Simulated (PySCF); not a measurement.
**NMR shielding calculation of AlHCl$_{2}$F (charge −1)**

System: AlHCl$_{2}$F, charge −1, SMILES [F][AlH-]([Cl])[Cl].
Method: GIAO PBE0/pcSseg-1 NMR shielding, non-relativistic, gas phase (PySCF 2.14.0).

The geometry comes from this level: PBE0-D3(BJ)/ma-def2-SVP. Figures and captions count atoms from 1; the log counts them from 0 in places.

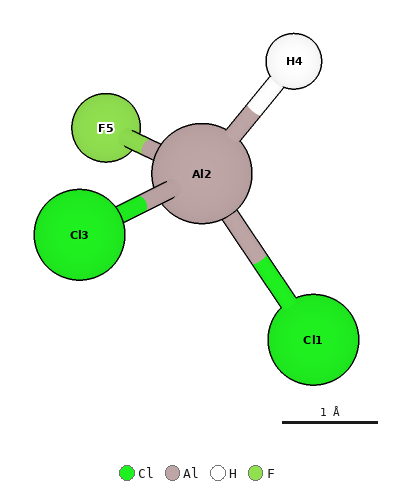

Fig. 1: The input geometry (ball-and-stick view, seen at a tilt; atoms are numbered from 1 in the order of the input). Sticks mark near contacts.

## Summary

| quantity | value |
| --- | --- |
| outcome | converged |
| total energy | −1263.015089 hartree |
| HOMO | −3.68 eV |
| LUMO | 5.84 eV |
| isotropic shielding, Cl | 963.1 to 963.6 ppm |
| isotropic shielding, Al | 465.9 ppm |
| isotropic shielding, H | 27.5 ppm |
| isotropic shielding, F | 336.4 ppm |
| hardware | 1 CPU thread, shared host |
| wall time | 4.3 s |
| peak memory | 0.44 GiB |

## The input
```
{"job": {"kind": "nmr", "xc": "PBE0", "basis": "pcSseg-1", "pop": false}, "charge": -1, "multiplicity": 1}
Cl    -1.755459    -0.970554    -0.296170
Al     0.020294     0.139864     0.402559
Cl     1.810926    -0.909099    -0.349687
H     -0.008620     1.643576    -0.137299
F      0.042023     0.079597     2.115418
```

The first line tells a small driver script what to run in PySCF; the rest is the geometry in Å.

Run as:
```bash
OMP_NUM_THREADS=1 python <driver script> task.json out
```

## Output
```
coarse grid: 6584 points
cycle   1  E = -1262.9022990738  dE = -1.123e-01  |g| = 6.738e-01  |ddm| = 1.940e+00
cycle   2  E = -1262.8277435755  dE =  7.456e-02  |g| = 1.021e+00  |ddm| = 1.243e+00
cycle   3  E = -1262.9869275734  dE = -1.592e-01  |g| = 9.266e-02  |ddm| = 6.942e-01
cycle   4  E = -1262.9887370044  dE = -1.809e-03  |g| = 2.532e-02  |ddm| = 1.117e-01
cycle   5  E = -1262.9888297401  dE = -9.274e-05  |g| = 3.923e-03  |ddm| = 2.114e-02
cycle   6  E = -1262.9888333838  dE = -3.644e-06  |g| = 1.581e-03  |ddm| = 5.585e-03
final grid: 52360 points
cycle   7  E = -1263.0150877247  dE = -1.928e-05  |g| = 3.890e-03  |ddm| = 8.162e-03
cycle   8  E = -1263.0150879354  dE = -2.107e-07  |g| = 2.777e-03  |ddm| = 5.092e-03
cycle   9  E = -1263.0150893633  dE = -1.428e-06  |g| = 4.047e-04  |ddm| = 3.001e-03
cycle  10  E = -1263.0150894072  dE = -4.392e-08  |g| = 3.773e-05  |ddm| = 4.539e-04
cycle  11  E = -1263.0150894074  dE = -1.548e-10  |g| = 1.940e-05  |ddm| = 3.585e-05
```

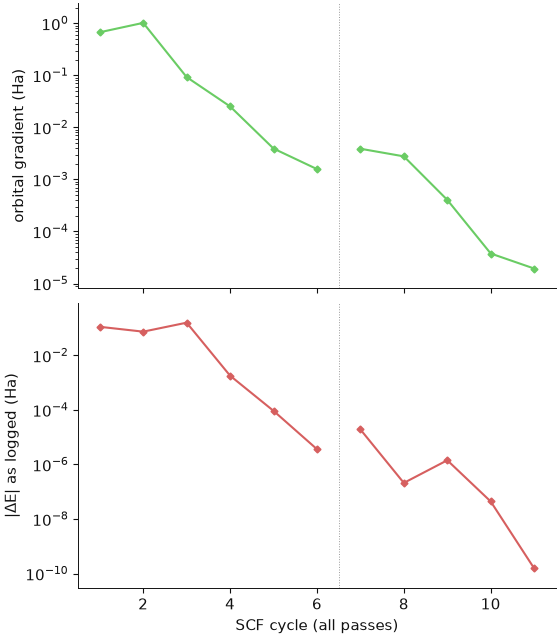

Fig. 2: Convergence of the self-consistent field: orbital gradient and size of the energy change against the SCF cycle. The dotted line marks the change from a coarse to the final integration grid. The first 6 cycles use a coarse grid, the final grid takes over at cycle 7, and the field converges after 11 cycles in all.

```
converged SCF energy = -1263.0150894074

GIAO shielding tensors (ppm)
atom      isotropic    diamagn.    paramagn.     s11        s22        s33       span
  0 Cl     963.610    1149.494    -185.884    886.428    923.537   1080.866    194.438
  1 Al     465.942     791.234    -325.292    453.422    467.367    477.037     23.616
  2 Cl     963.134    1149.480    -186.347    885.834    923.090   1080.478    194.644
  3 H       27.455      28.749      -1.294     23.951     25.018     33.396      9.445
  4 F      336.372     471.233    -134.860    287.725    319.523    401.870    114.146
```

Hardware used: one thread of Intel Xeon Platinum 8259CL. The machine was shared with other jobs.
